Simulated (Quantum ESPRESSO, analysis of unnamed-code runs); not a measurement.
## BAs (F-43m):Li_B (−2), modes by finite differences (Quantum ESPRESSO)

Aim: the highest vibrational modes at Li_B in BAs (F-43m), charge −2, from forces under small displacements. Model: a cell of 64 host atoms with 1 B taken out and 1 Li put in.

Calculated with Quantum ESPRESSO 7.5; Quantum ESPRESSO plane-wave DFT, PBE, GBRV 1.5 PBE potentials; relaxation and finite-displacement force constants of a defect supercell.

### 1. The starting structure

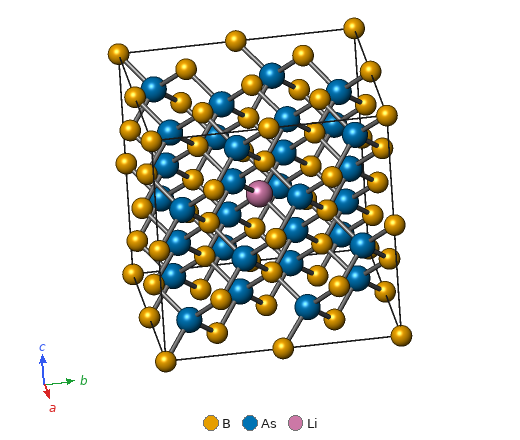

The starting structure, seen slightly off an axis (boron orange, arsenic blue, lithium pink). Bonds to atoms that aren't drawn are left out. Some periodic images of atoms are drawn too.

The cell holds 64 atoms: 31 B, 32 As and 1 Li. Cell: a = 9.639 Å, b = 9.639 Å, c = 9.639 Å, α = 90.0°, β = 90.0°, γ = 90.0°. It derives from BAs. Nearest the centre at fractional (0.500, 0.500, 0.500): Li57 at 0.04 Å, As8 at 2.08 Å, As53 at 2.09 Å, As31 at 2.10 Å, As46 at 2.11 Å, B59 at 3.38 Å, B42 at 3.39 Å, B27 at 3.39 Å. The cell carries charge −2.

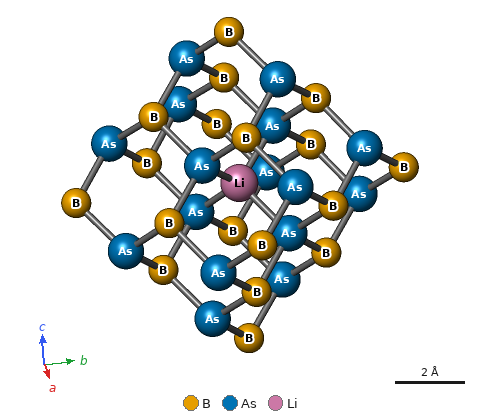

The atoms within 5 Å of the centre.

The host's cell was relaxed beforehand at this level; the supercell's shortest repeat is 9.6 Å, and it is sampled at the zone centre.

### 2. Relaxation

Harmonic modes want a structure without forces; the start is slightly displaced and has no symmetry.

pw.in

```
&CONTROL
  calculation = 'relax'
  prefix = 'pwscf'
  outdir = './tmp'
  pseudo_dir = './pseudo'
  tprnfor = .true.
  disk_io = 'low'
  nstep = 90
  forc_conv_thr = 0.00047
  etot_conv_thr = 0.0001
/
&SYSTEM
  ibrav = 0
  nat = 64
  ntyp = 3
  ecutwfc = 45
  ecutrho = 360
  nbnd = 137
  occupations = 'smearing'
  smearing = 'fd'
  degauss = 0.00073499
  tot_charge = -2
  nosym = .true.
/
&ELECTRONS
  conv_thr = 6d-08
  electron_maxstep = 100
  mixing_beta = 0.5
/
&IONS
  ion_dynamics = 'bfgs'
/
ATOMIC_SPECIES
B     10.8100 b_pbe_v1.4.uspp.F.UPF
As    74.9216 as_pbe_v1.uspp.F.UPF
Li     6.9400 li_pbe_v1.4.uspp.F.UPF
CELL_PARAMETERS angstrom
   9.6390034039    0.0000000000    0.0000000000
   0.0000000000    0.0000000000   -9.6390034039
   0.0000000000    9.6390034039    0.0000000000
ATOMIC_POSITIONS crystal
B     -0.0012479476    0.0003864948   -0.0020609376
B      0.0006542874    0.2498292774    0.2517678900
B      0.2491399827   -0.0011651813    0.2487787425
B      0.2525440126    0.2519192783    0.0004244766
As     0.1235087693    0.1246842789    0.3774899137
As     0.1223044908    0.3768101861    0.1248697539
As     0.3740207160    0.1261100422    0.1242405763
As     0.3758611551    0.3759172596    0.3749018270
B      0.0006374692    0.0025568360    0.5012914021
B     -0.0003995176    0.2502694603    0.7484737831
B      0.2479934356    0.0000589569    0.7500321979
B      0.2495263964    0.2506165425    0.4983692404
As     0.1233016985    0.1246501935    0.8728910547
As     0.1232736546    0.3738848624    0.6268211884
As     0.3718910427    0.1267144666    0.6254234808
As     0.3750514429    0.3780943497    0.8750678991
B     -0.0003632469    0.4985029564   -0.0003980547
B     -0.0018385409    0.7517101967    0.2511485242
B      0.2494844526    0.4977455170    0.2486920746
B      0.2508842404    0.7490010642    0.0037842074
As     0.1263149587    0.6259439952    0.3763082518
As     0.1248910233    0.8756171034    0.1271014447
As     0.3752938056    0.6240519510    0.1249669725
As     0.3744321372    0.8746228115    0.3747628979
B      0.0001603223    0.4986060026    0.4986539489
B     -0.0020206672    0.7519957848    0.7481308510
B      0.2515047805    0.5015111049    0.7494388294
B      0.2482321491    0.7516415193    0.5006553548
As     0.1230204205    0.6268622896    0.8759554822
As     0.1244982290    0.8756930209    0.6249894778
As     0.3749158202    0.6258043790    0.6270833692
As     0.3730402946    0.8753186524    0.8721416977
B      0.4994518256    0.0007224470    0.0004125285
B      0.4992551536    0.2508088385    0.2488775047
B      0.7502493412   -0.0001563053    0.2494081037
B      0.7529585847    0.2524526755    0.0007455929
As     0.6276976797    0.1264650062    0.3755412547
As     0.6264115292    0.3759573892    0.1250274753
As     0.8740141477    0.1249251183    0.1234540438
As     0.8766632685    0.3743451230    0.3744941612
B      0.5029188381   -0.0004007504    0.4981098814
B      0.4995231298    0.2515964003    0.7483516095
B      0.7499762136    0.0008272481    0.7506751685
B      0.7500846413    0.2495384981    0.5011238848
As     0.6263518050    0.1242405766    0.8757180135
As     0.6278425668    0.3747985199    0.6259697660
As     0.8761047986    0.1255255286    0.6235696804
As     0.8762343924    0.3725904744    0.8759816161
B      0.5000162979    0.4969697382   -0.0022756416
B      0.5017007352    0.7478589742    0.2483524167
B      0.7500504245    0.5006541453    0.2471772049
B      0.7492080553    0.7512325995    0.0024756421
As     0.6246053264    0.6255897489    0.3745693111
As     0.6235775385    0.8733243009    0.1253409381
As     0.8759710200    0.6267893174    0.1235566468
As     0.8751851440    0.8759806496    0.3739004359
Li     0.4973860971    0.4985735779    0.5030353111
B      0.4984844273    0.7479108518    0.7514133364
B      0.7462814309    0.5006037552    0.7491457445
B      0.7510087990    0.7503585921    0.4998109782
As     0.6249091638    0.6216386870    0.8778841037
As     0.6241832769    0.8708099094    0.6235586000
As     0.8734753435    0.6249430727    0.6241076847
As     0.8757520169    0.8743915701    0.8766013619
K_POINTS gamma
```

On the command line:

```console
$ OMP_NUM_THREADS=1 mpirun -n 4 pw.x -in pw.in > pw.out
```

Output:

```text
[shortened: banners, details of potentials and solvers, and blank lines are left out]
     gamma-point specific algorithms are used
     bravais-lattice index     =            0
     lattice parameter (alat)  =      18.2151  a.u.
     unit-cell volume          =    6043.5623 (a.u.)^3
     number of atoms/cell      =           64
     number of atomic types    =            3
     number of electrons       =       258.00
     number of Kohn-Sham states=          137
     kinetic-energy cutoff     =      45.0000  Ry
     charge density cutoff     =     360.0000  Ry
     scf convergence threshold =      6.0E-08
     mixing beta               =       0.5000
     number of iterations used =            8  plain     mixing
     energy convergence thresh.=      1.0E-04
     force convergence thresh. =      4.7E-04
     Exchange-correlation=  SLA  PW   PBX  PBC
                           (   1   4   3   4   0   0   0)
     nstep                     =           90
     crystal axes: (cart. coord. in units of alat)
               a(1) = (   1.000000   0.000000   0.000000 )
               a(2) = (   0.000000   0.000000  -1.000000 )
               a(3) = (   0.000000   1.000000   0.000000 )
     PseudoPot. # 1 for B  read from file:
     b_pbe_v1.4.uspp.F.UPF
     Pseudo is Ultrasoft + core correction, Zval =  3.0
     PseudoPot. # 2 for As read from file:
     as_pbe_v1.uspp.F.UPF
     Pseudo is Ultrasoft + core correction, Zval =  5.0
[...]
PseudoPot. # 3 for Li read from file:
     li_pbe_v1.4.uspp.F.UPF
     Pseudo is Ultrasoft, Zval =  3.0
     atomic species   valence    mass     pseudopotential
     B                 3.00    10.81000     B ( 1.00)
     As                5.00    74.92160     As( 1.00)
     Li                3.00     6.94000     Li( 1.00)
     No symmetry found
     site n.     atom                  positions (alat units)
         1        B      tau(   1) = (  -0.0012479  -0.0020609  -0.0003865  )
         2        B      tau(   2) = (   0.0006543   0.2517679  -0.2498293  )
         3        B      tau(   3) = (   0.2491400   0.2487787   0.0011652  )
         4        B      tau(   4) = (   0.2525440   0.0004245  -0.2519193  )
[...]
number of k points=     1  Fermi-Dirac smearing, width (Ry)=  0.0007
                       cart. coord. in units 2pi/alat
        k(    1) = (   0.0000000   0.0000000   0.0000000), wk =   2.0000000
     Dense  grid:   348254 G-vectors     FFT dimensions: ( 120, 120, 120)
     Smooth grid:   123017 G-vectors     FFT dimensions: (  80,  80,  80)
     starting charge     255.5326, renormalised to     258.0000
     Self-consistent Calculation
     iteration #  1     ecut=    45.00 Ry     beta= 0.50
     total energy              =   -1498.31149145 Ry
     estimated scf accuracy    <       5.22980138 Ry
     iteration #  2     ecut=    45.00 Ry     beta= 0.50
     total energy              =   -1498.60971516 Ry
     estimated scf accuracy    <       2.84735520 Ry
     iteration #  3     ecut=    45.00 Ry     beta= 0.50
     total energy              =   -1499.44495774 Ry
     estimated scf accuracy    <       0.95134154 Ry
[...]
[... 78 further cycles ...]
[...]
estimated scf accuracy    <       0.00000018 Ry
     iteration #  4     ecut=    45.00 Ry     beta= 0.50
     total energy              =   -1499.57957209 Ry
     estimated scf accuracy    <       0.00000003 Ry
     iteration #  5     ecut=    45.00 Ry     beta= 0.50
     total energy              =   -1499.57957210 Ry
     estimated scf accuracy    <          5.5E-09 Ry
     iteration #  6     ecut=    45.00 Ry     beta= 0.50
     End of self-consistent calculation
          k = 0.0000 0.0000 0.0000 ( 15516 PWs)   bands (ev):
   -35.5483  -6.9340  -5.7000  -5.6995  -5.6241  -5.6241  -5.6237  -5.4166
    -4.5752  -4.5744  -4.5290  -4.5287  -4.5286  -4.5017  -4.5013  -4.5012
    -4.4477  -4.4470  -4.4468  -4.3580  -4.0380  -4.0368  -4.0360  -3.2222
    -2.9372  -2.9370  -2.9368  -2.7763  -2.7761  -2.7759  -2.3842  -2.3825
[...]
9.9345
     the Fermi energy is     9.3207 ev
!    total energy              =   -1499.57957210 Ry
     estimated scf accuracy    <          4.1E-10 Ry
     smearing contrib. (-TS)   =      -0.00000000 Ry
     internal energy E=F+TS    =   -1499.57957210 Ry
     The total energy is F=E-TS. E is the sum of the following terms:
     one-electron contribution =     196.31909073 Ry
     hartree contribution      =      45.14290011 Ry
     xc contribution           =   -1109.21366092 Ry
     ewald contribution        =    -631.82790202 Ry
     convergence has been achieved in   6 iterations
     Forces acting on atoms (cartesian axes, Ry/au):
     atom    1 type  1   force =    -0.00017427    0.00004315   -0.00019499
     atom    2 type  1   force =     0.00005861    0.00024673   -0.00018615
     atom    3 type  1   force =    -0.00008973   -0.00012211    0.00014338
     atom    4 type  1   force =     0.00016427    0.00043370    0.00019139
[...]
Total force =     0.002764     Total SCF correction =     0.000031
     Energy error            =      1.6E-05 Ry
     Gradient error          =      5.2E-04 Ry/Bohr
     number of scf cycles    =  11
     number of bfgs steps    =  10
     energy             old  =   -1499.5795561899 Ry
     energy             new  =   -1499.5795720966 Ry
     CASE: energy            _new < energy            _old
     new trust radius        =       0.0024410522 bohr
     new conv_thr            =       0.0000000006 Ry
ATOMIC_POSITIONS (crystal)
B               -0.0001166762        0.0000958297       -0.0000937503
B               -0.0003166564        0.2503329942        0.2501692968
B                0.2501881894       -0.0000174831        0.2503087012
B                0.2501238925        0.2504928301       -0.0003339256
[...]
Self-consistent Calculation
     iteration #  1     ecut=    45.00 Ry     beta= 0.50
     total energy              =   -1499.57958308 Ry
     estimated scf accuracy    <       0.00000369 Ry
     iteration #  2     ecut=    45.00 Ry     beta= 0.50
     total energy              =   -1499.57958357 Ry
     estimated scf accuracy    <       0.00000069 Ry
     iteration #  3     ecut=    45.00 Ry     beta= 0.50
     total energy              =   -1499.57958371 Ry
     estimated scf accuracy    <       0.00000016 Ry
     iteration #  4     ecut=    45.00 Ry     beta= 0.50
     total energy              =   -1499.57958374 Ry
     estimated scf accuracy    <       0.00000003 Ry
     iteration #  5     ecut=    45.00 Ry     beta= 0.50
     total energy              =   -1499.57958375 Ry
     estimated scf accuracy    <          5.1E-09 Ry
     iteration #  6     ecut=    45.00 Ry     beta= 0.50
     End of self-consistent calculation
          k = 0.0000 0.0000 0.0000 ( 15516 PWs)   bands (ev):
   -35.5490  -6.9340  -5.6997  -5.6987  -5.6240  -5.6239  -5.6235  -5.4177
    -4.5749  -4.5737  -4.5284  -4.5283  -4.5278  -4.5014  -4.5012  -4.5011
    -4.4480  -4.4476  -4.4472  -4.3586  -4.0377  -4.0368  -4.0363  -3.2234
    -2.9372  -2.9371  -2.9369  -2.7759  -2.7758  -2.7753  -2.3848  -2.3834
[...]
9.9347
     the Fermi energy is     9.3209 ev
!    total energy              =   -1499.57958375 Ry
     estimated scf accuracy    <          6.0E-10 Ry
     smearing contrib. (-TS)   =      -0.00000000 Ry
     internal energy E=F+TS    =   -1499.57958375 Ry
     The total energy is F=E-TS. E is the sum of the following terms:
     one-electron contribution =     196.31897712 Ry
     hartree contribution      =      45.14300071 Ry
     xc contribution           =   -1109.21390780 Ry
     ewald contribution        =    -631.82765377 Ry
     convergence has been achieved in   6 iterations
     Forces acting on atoms (cartesian axes, Ry/au):
     atom    1 type  1   force =    -0.00016309   -0.00003014   -0.00003924
     atom    2 type  1   force =     0.00001839    0.00024894   -0.00038287
     atom    3 type  1   force =     0.00005258   -0.00008572    0.00016191
     atom    4 type  1   force =     0.00026014    0.00038804   -0.00000240
[...]
Total force =     0.002183     Total SCF correction =     0.000043
     Energy error            =      1.2E-05 Ry
     Gradient error          =      4.5E-04 Ry/Bohr
     bfgs converged in  12 scf cycles and  11 bfgs steps
     (criteria: energy <  1.0E-04 Ry, force <  4.7E-04 Ry/Bohr)
     End of BFGS Geometry Optimization
     Final energy             =   -1499.5795837478 Ry
Begin final coordinates
ATOMIC_POSITIONS (crystal)
B               -0.0001166762        0.0000958297       -0.0000937503
B               -0.0003166564        0.2503329942        0.2501692968
B                0.2501881894       -0.0000174831        0.2503087012
B                0.2501238925        0.2504928301       -0.0003339256
[...]
End final coordinates
   JOB DONE.
```

Wall time 5.2 min (4 MPI ranks of Arm Neoverse V2, shared host); peak memory 2 GiB.

Step by step:

```tsv
step	energy less that of the first step (eV)
0	0.0000
1	-0.4328
2	-0.6640
3	-0.7336
4	-0.7558
5	-0.7690
6	-0.7713
7	-0.7725
8	-0.7730
9	-0.7733
10	-0.7736
11	-0.7737
```

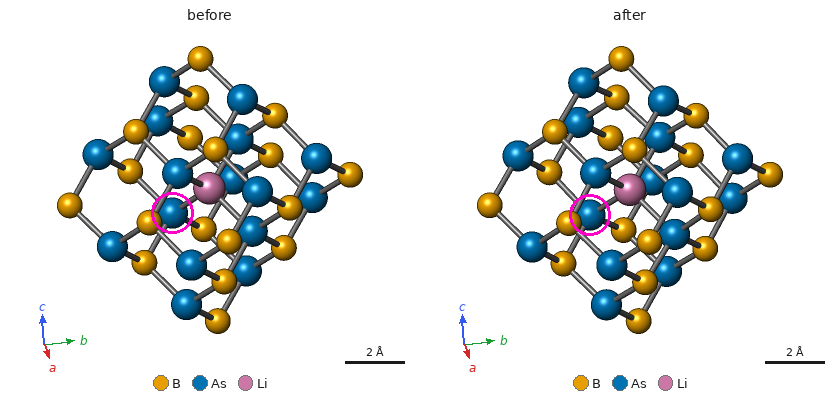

Before and after: the atoms that start within 5 Å of the centre. As8, which moves most, is ringed if it is among them.

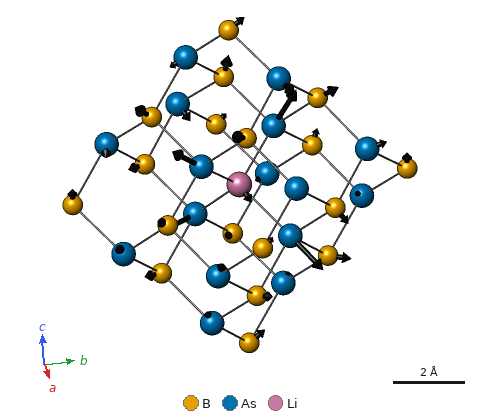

Displacements in the relaxation near the centre, exaggerated; the longest in the cell stands for 0.13 Å.

The atoms that moved most (Å):

```tsv
atom	dx	dy	dz	length
As8	-0.081	-0.072	0.079	0.134
As53	0.073	-0.067	-0.065	0.118
As31	-0.076	0.054	-0.068	0.116
As46	0.044	0.063	0.070	0.104
B59	0.058	0.032	0.035	0.075
B42	0.033	0.039	0.039	0.064
B27	-0.041	0.030	-0.017	0.053
As32	0.027	0.043	-0.014	0.053
```

First to last step the energy falls by 0.774 eV; the largest move, 0.13 Å, is that of As8.

### 3. Displaced atoms

Forces at +u and −u give one row of force constants by a central difference; the threshold is tighter, since small differences of forces are read.

5 atoms, the light atom and those nearest to it (As8, As31, As46, As53 and Li57) are moved by ±0.015 Å along x, y and z, one at a time: 30 runs. The first:

pw.in

```
&CONTROL
  calculation = 'scf'
  prefix = 'pwscf'
  outdir = './tmp'
  pseudo_dir = './pseudo'
  tprnfor = .true.
  disk_io = 'low'
/
&SYSTEM
  ibrav = 0
  nat = 64
  ntyp = 3
  ecutwfc = 45
  ecutrho = 360
  nbnd = 137
  occupations = 'smearing'
  smearing = 'fd'
  degauss = 0.00073499
  tot_charge = -2
  nosym = .true.
/
&ELECTRONS
  conv_thr = 1d-09
  electron_maxstep = 100
  mixing_beta = 0.5
  startingpot = 'file'
  startingwfc = 'file'
/
ATOMIC_SPECIES
B     10.8100 b_pbe_v1.4.uspp.F.UPF
As    74.9216 as_pbe_v1.uspp.F.UPF
Li     6.9400 li_pbe_v1.4.uspp.F.UPF
CELL_PARAMETERS angstrom
   9.6390034039    0.0000000000    0.0000000000
   0.0000000000    0.0000000000   -9.6390034039
   0.0000000000    9.6390034039    0.0000000000
ATOMIC_POSITIONS crystal
B     -0.0001166762    0.0000958297   -0.0000937503
B     -0.0003166564    0.2503329942    0.2501692968
[... 5 atom lines left out ...]
As     0.3689624971    0.3676874059    0.3674538539
[... 22 atom lines left out ...]
As     0.3670689966    0.6329098154    0.6327116194
[... 14 atom lines left out ...]
As     0.6323766059    0.3674955942    0.6324990544
[... 6 atom lines left out ...]
As     0.6321650009    0.6322873690    0.3676420690
[... 3 atom lines left out ...]
Li     0.4995183440    0.5001272392    0.5005318621
[... 2 atom lines left out ...]
B      0.7521911283    0.7524342026    0.4968033003
[... 3 atom lines left out ...]
As     0.8743704132    0.8747610288    0.8745781570
K_POINTS gamma
```

Output:

```text
[shortened: banners, details of potentials and solvers, and blank lines are left out]
[banner, memory and clock lines left out]
     gamma-point specific algorithms are used
     bravais-lattice index     =            0
     lattice parameter (alat)  =      18.2151  a.u.
     unit-cell volume          =    6043.5623 (a.u.)^3
     number of atoms/cell      =           64
     number of atomic types    =            3
     number of electrons       =       258.00
     number of Kohn-Sham states=          137
     kinetic-energy cutoff     =      45.0000  Ry
     charge density cutoff     =     360.0000  Ry
     scf convergence threshold =      1.0E-09
     mixing beta               =       0.5000
     number of iterations used =            8  plain     mixing
     Exchange-correlation=  SLA  PW   PBX  PBC
                           (   1   4   3   4   0   0   0)
     crystal axes: (cart. coord. in units of alat)
               a(1) = (   1.000000   0.000000   0.000000 )
[...]
The initial density is read from file :
     ./tmp/pwscf.save/charge-density
     Self-consistent Calculation
     iteration #  1     ecut=    45.00 Ry     beta= 0.50
     total energy              =   -1499.57724508 Ry
     estimated scf accuracy    <       0.00602228 Ry
     iteration #  2     ecut=    45.00 Ry     beta= 0.50
[...]
total energy              =   -1499.57944991 Ry
     estimated scf accuracy    <          2.3E-09 Ry
     iteration # 11     ecut=    45.00 Ry     beta= 0.50
[...]
k = 0.0000 0.0000 0.0000 ( 15516 PWs)   bands (ev):
   -35.5478  -6.9337  -5.6998  -5.6988  -5.6244  -5.6234  -5.6218  -5.4174
[...]
the Fermi energy is     9.3235 ev
!    total energy              =   -1499.57944991 Ry
     estimated scf accuracy    <          4.9E-10 Ry
[...]
convergence has been achieved in  11 iterations
     Forces acting on atoms (cartesian axes, Ry/au):
     atom    1 type  1   force =    -0.00017959   -0.00000815   -0.00006134
[...]
Total force =     0.011401     Total SCF correction =     0.000045
```

Elapsed: 31 s, on 4 MPI ranks; peak memory 1.8 GiB; 2 min of CPU time.

Force on Li57 when it is itself moved (eV/Å):

```tsv
move	Fx	Fy	Fz
−x	0.1450	-0.0112	0.0004
+x	-0.1389	-0.0112	-0.0014
−y	0.0031	0.1308	-0.0009
+y	0.0031	-0.1531	-0.0001
−z	0.0040	-0.0116	0.1415
+z	0.0022	-0.0108	-0.1424
```

The 30 runs took 16 min together.

### 4. The modes

The force constants among the moved atoms are symmetrised, corrected on the diagonal by the sum over all atoms, weighted by the masses and diagonalised.

Frequencies (cm⁻¹): 150, 150, 151, 221, 249, 249, 249, 253, 253, 256, 256, 256, 627, 629, 631.

The highest, neighbours within 1.3 cm⁻¹ together:

```tsv
mode (cm⁻¹)	modes	mostly on	share
631	1	Li57	0.93
629	1	Li57	0.93
627	1	Li57	0.93
256	3	4 As atoms	1.00
253	2	4 As atoms	1.00
249	3	4 As atoms	1.00
221	1	4 As atoms	1.00
```

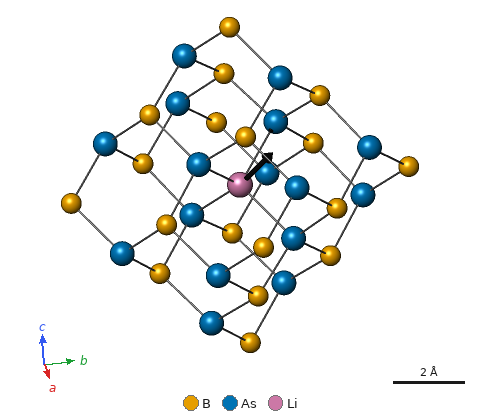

Displacements in the mode at 631 cm⁻¹; arrows are exaggerated.

With one mass changed (modes that lie mostly on that atom and can be followed):

```tsv
atom	new mass (u)	mode (cm⁻¹)	with the new mass (cm⁻¹)	old over new
Li57	6.015	631	675	0.935
Li57	6.015	629	673	0.935
Li57	6.015	627	671	0.935
```

### 5. Summary of results

| Property | Result |
| --- | --- |
| atoms displaced | 5 |
| highest modes | 631, 629, 627, 256 (3 modes) cm⁻¹ |
| highest mode lies on | Li57, share 0.93 |

In words: The highest mode lies at 631 cm⁻¹, with a share of 0.93 on Li57. In the relaxed cell the nearest neighbours of Li57 are As31 at 2.21 Å, As46 at 2.21 Å and As8 at 2.21 Å. A mass of 6.02 u on Li57 moves the 631 cm⁻¹ mode to 675 cm⁻¹, a ratio of 0.935 against 0.931 for the atom alone on a fixed wall. The host's spectrum isn't part of this session; modes inside it are discrete here only because the other atoms are held. The runs told in this session's steps took 21 min of wall time together, on 4 MPI ranks. Limits: harmonic modes at zero temperature, one cell at the zone centre, and PBE's own bond lengths, which move frequencies by a few per cent; hydrogen in a bridge or a short hydrogen bond is strongly anharmonic, and modes on the outer displaced atoms depend on the cut.

[Logs are printed without paths, hosts, clocks, repeated set-up lines and the standing remarks that a program may print on its own settings, such as how far it seeks lower states.]

[Hosts, paths, dates, database ids (printed as entryN), source tags and the programs' standing remarks are cut or masked in the printed files.]
